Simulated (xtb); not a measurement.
Frequency calculation of C₂H₆AlCl (part 1 of 2)

C₂H₆AlCl, SMILES [CH3][Al]([CH3])[Cl], computed with GFN2-xTB (xtb 6.7.1 later snapshot).

The geometry was optimised with GFN2-xTB.

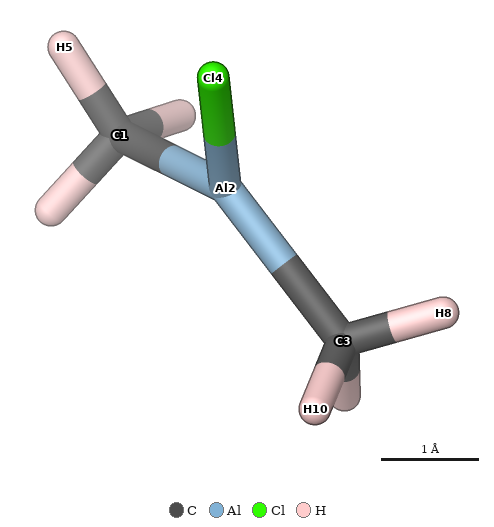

**Figure 1.** The structure as given in the input (stick view, seen at a tilt; atoms are numbered from 1 in the order of the input). Sticks mark near contacts. Bond lengths as drawn: Al–C 1.99 Å, Al–Cl 2.04 Å and C–H 1.09 to 1.10 Å.

## Input (struc.xyz)
```
10

C     -0.527828     1.382602    -1.008784
Al    -0.269169    -0.479200    -0.343714
C      0.753887    -0.964289     1.296374
Cl    -1.103323    -2.006040    -1.406364
H     -1.134182     1.405996    -1.920479
H     -1.026321     2.021052    -0.274330
H      0.419928     1.876201    -1.240723
H      0.128112    -1.501066     2.017349
H      1.171553    -0.098694     1.814076
H      1.587445    -1.636562     1.066694
```

## File xcontrol
```
$hess
   step=0.005
$end
```

Launched with:
```bash
xtb struc.xyz --input xcontrol --hess --gfn 2 > xtb.out 2> xtb.err
```

## The program's output
```
* xtb version 6.7.1
   ID    Z sym.   atoms
    1    6 C      1, 3
    2   13 Al     2
    3   17 Cl     4
    4    1 H      5-10

           -------------------------------------------------
          |                Calculation Setup                |
           -------------------------------------------------

          program call               : xtb struc.xyz --input xcontrol --hess --gfn 2
          coordinate file            : struc.xyz
          omp threads                :                     1

           -------------------------------------------------
          |                 G F N 2 - x T B                 |
           -------------------------------------------------

      * Hamiltonian:
        H0-scaling (s, p, d)           1.850000    2.230000    2.230000
        zeta-weighting                 0.500000
      * Dispersion:
        s8                             2.700000
        a1                             0.520000
        a2                             5.000000
        s9                             5.000000
      * Repulsion:
        kExp                           1.500000    1.000000
        rExp                           1.000000
      * Coulomb:
        alpha                          2.000000
        third order                    shell-resolved
        anisotropic                    true
        a3                             3.000000
        a5                             4.000000
        cn-shift                       1.200000
        cn-exp                         4.000000
        max-rad                        5.000000

          ...................................................
          :                      SETUP                      :
          :.................................................:
          :  # basis functions                  34          :
          :  # atomic orbitals                  32          :
          :  # shells                           16          :
          :  # electrons                        24          :
          :  max. iterations                   250          :
          :  Hamiltonian                  GFN2-xTB          :
          :  restarted?                      false          :
          :  GBSA solvation                  false          :
          :  PC potential                    false          :
          :  electronic temp.          300.0000000     K    :
          :  accuracy                    1.0000000          :
          :  -> integral cutoff          0.2500000E+02      :
          :  -> integral neglect         0.1000000E-07      :
          :  -> SCF convergence          0.1000000E-05 Eh   :
          :  -> wf. convergence          0.1000000E-03 e    :
          :  Broyden damping             0.4000000          :
          :  net charge                          0          :
          :  unpaired electrons                  0          :
          ...................................................

 iter      E             dE          RMSdq      gap      omega  full diag
   1    -13.0977805 -0.130978E+02  0.137E+01    4.60       0.0  T
   2    -13.1248408 -0.270603E-01  0.821E+00    4.43       1.0  T
   3    -13.1237037  0.113704E-02  0.217E+00    4.10       1.0  T
   4    -13.1319378 -0.823407E-02  0.713E-01    4.34       1.0  T
   5    -13.1323117 -0.373895E-03  0.574E-01    4.32       1.0  T
   6    -13.1323841 -0.724373E-04  0.147E-01    4.34       1.0  T
   7    -13.1323969 -0.127783E-04  0.671E-02    4.36       1.0  T
   8    -13.1323992 -0.231235E-05  0.345E-02    4.36       1.0  T
   9    -13.1323981  0.111453E-05  0.166E-02    4.35       1.9  T
  10    -13.1323979  0.170058E-06  0.150E-02    4.36       2.1  T
  11    -13.1324001 -0.217905E-05  0.548E-03    4.36       5.8  T
  12    -13.1324004 -0.233847E-06  0.221E-03    4.36      14.3  T
  13    -13.1324004 -0.136996E-07  0.953E-04    4.36      33.2  T
  14    -13.1324004 -0.539005E-08  0.212E-04    4.36     149.2  T

   *** convergence criteria satisfied after 14 iterations ***

         #    Occupation            Energy/Eh            Energy/eV
      -------------------------------------------------------------
         1        2.0000           -1.0346381             -28.1539
       ...           ...                  ...                  ...
         6        2.0000           -0.4625369             -12.5863
         7        2.0000           -0.4603076             -12.5256
         8        2.0000           -0.4588124             -12.4849
         9        2.0000           -0.4305486             -11.7158
        10        2.0000           -0.4286260             -11.6635
        11        2.0000           -0.4070454             -11.0763
        12        2.0000           -0.3766533             -10.2493 (HOMO)
        13                         -0.2164918              -5.8910 (LUMO)
        14                         -0.1604124              -4.3650
        15                         -0.0683584              -1.8601
        16                         -0.0478807              -1.3029
        17                         -0.0297381              -0.8092
       ...                                ...                  ...
        32                          1.1165632              30.3832
      -------------------------------------------------------------
                  HL-Gap            0.1601615 Eh            4.3582 eV
             Fermi-level           -0.2965725 Eh           -8.0701 eV

 SCC (total)                   0 d,  0 h,  0 min,  0.005 sec
 SCC setup                      ...        0 min,  0.000 sec (  1.311%)
 Dispersion                     ...        0 min,  0.000 sec (  0.945%)
 classical contributions        ...        0 min,  0.000 sec (  0.133%)
 integral evaluation            ...        0 min,  0.001 sec ( 12.893%)
 iterations                     ...        0 min,  0.003 sec ( 61.233%)
 molecular gradient             ...        0 min,  0.001 sec ( 22.024%)
 printout                       ...        0 min,  0.000 sec (  1.241%)

         :::::::::::::::::::::::::::::::::::::::::::::::::::::
         ::                     SUMMARY                     ::
         :::::::::::::::::::::::::::::::::::::::::::::::::::::
         :: total energy             -13.003608698384 Eh    ::
         :: gradient norm              0.000024546546 Eh/a0 ::
         :: HOMO-LUMO gap              4.358216093565 eV    ::
         ::.................................................::
         :: SCC energy               -13.132388826946 Eh    ::
         :: -> isotropic ES            0.033435693103 Eh    ::
         :: -> anisotropic ES          0.002168858648 Eh    ::
         :: -> anisotropic XC         -0.000766615548 Eh    ::
         :: -> dispersion             -0.004514191161 Eh    ::
         :: repulsion energy           0.128780128561 Eh    ::
         :: add. restraining           0.000000000000 Eh    ::
         :: total charge               0.000000000000 e     ::
         :::::::::::::::::::::::::::::::::::::::::::::::::::::

           -------------------------------------------------
          |                Numerical Hessian                |
           -------------------------------------------------
step length          :   0.00500
SCC accuracy         :   0.30000
Hessian scale factor :   1.00000
frozen atoms in %    :   0.00000    0
RMS gradient         :   0.00002
estimated CPU  time      0.00 min

writing file <hessian>, containing the non-mass-weighted Hessian matrix in atomic units (Eₕ/Bohr²).

 projected vibrational frequencies (cm⁻¹)
eigval :       -0.00    -0.00    -0.00     0.00     0.00     0.00
eigval :      -33.10    55.29   117.26   132.12   184.45   456.51
eigval :      499.90   540.76   573.78   617.07   669.39   684.03
eigval :     1294.21  1302.08  1445.20  1447.57  1453.99  1458.14
eigval :     2923.46  2929.46  2936.80  2943.45  2955.67  2969.14
           -------------------------------------------------
          |                Property Printout                |
           -------------------------------------------------

    * Orbital Energies and Occupations

         #    Occupation            Energy/Eh            Energy/eV
      -------------------------------------------------------------
         1        2.0000           -1.0346377             -28.1539
         2        2.0000           -0.5762347             -15.6801
         3        2.0000           -0.5680070             -15.4563
         4        2.0000           -0.4820483             -13.1172
         5        2.0000           -0.4625988             -12.5880
         6        2.0000           -0.4625368             -12.5863
         7        2.0000           -0.4603074             -12.5256
         8        2.0000           -0.4588120             -12.4849
         9        2.0000           -0.4305483             -11.7158
        10        2.0000           -0.4286256             -11.6635
        11        2.0000           -0.4070455             -11.0763
        12        2.0000           -0.3766533             -10.2493 (HOMO)
        13                         -0.2164932              -5.8911 (LUMO)
        14                         -0.1604143              -4.3651
        15                         -0.0683603              -1.8602
        16                         -0.0478814              -1.3029
        17                         -0.0297394              -0.8093
        18                         -0.0154360              -0.4200
        19                          0.0371050               1.0097
        20                          0.0411790               1.1205
        21                          0.0451992               1.2299
        22                          0.0648236               1.7639
        23                          0.0699794               1.9042
       ...                                ...                  ...
        32                          1.1165619              30.3832
      -------------------------------------------------------------
                  HL-Gap            0.1601601 Eh            4.3582 eV
             Fermi-level           -0.2965733 Eh           -8.0702 eV

     #   Z          covCN         q      C6AA      α(0)
     1   6          3.608    -0.213    25.347     7.273
     2  13          2.442     0.292    99.374    20.637
     3   6          3.608    -0.213    25.350     7.273
     4  17          0.769    -0.205   105.426    15.706
     5   1          0.924     0.065     2.137     2.286
     6   1          0.924     0.052     2.295     2.369
     7   1          0.924     0.052     2.295     2.369
     8   1          0.924     0.059     2.211     2.326
     9   1          0.924     0.051     2.304     2.374
    10   1          0.924     0.059     2.212     2.326

 Mol. C6AA /au·bohr⁶  :       1509.671881
 Mol. C8AA /au·bohr⁸  :      60437.053707
 Mol. α(0) /au        :         64.937946

Wiberg/Mayer (AO) data.
largest (>0.10) Wiberg bond orders for each atom

 ---------------------------------------------------------------------------
     #   Z sym  total        # sym  WBO       # sym  WBO       # sym  WBO
```

Run time: the xtb run behind this (10 atoms in its input) took 0.21 s of wall time on one thread of Arm Neoverse V2. The host was shared with other jobs, which can slow a run.
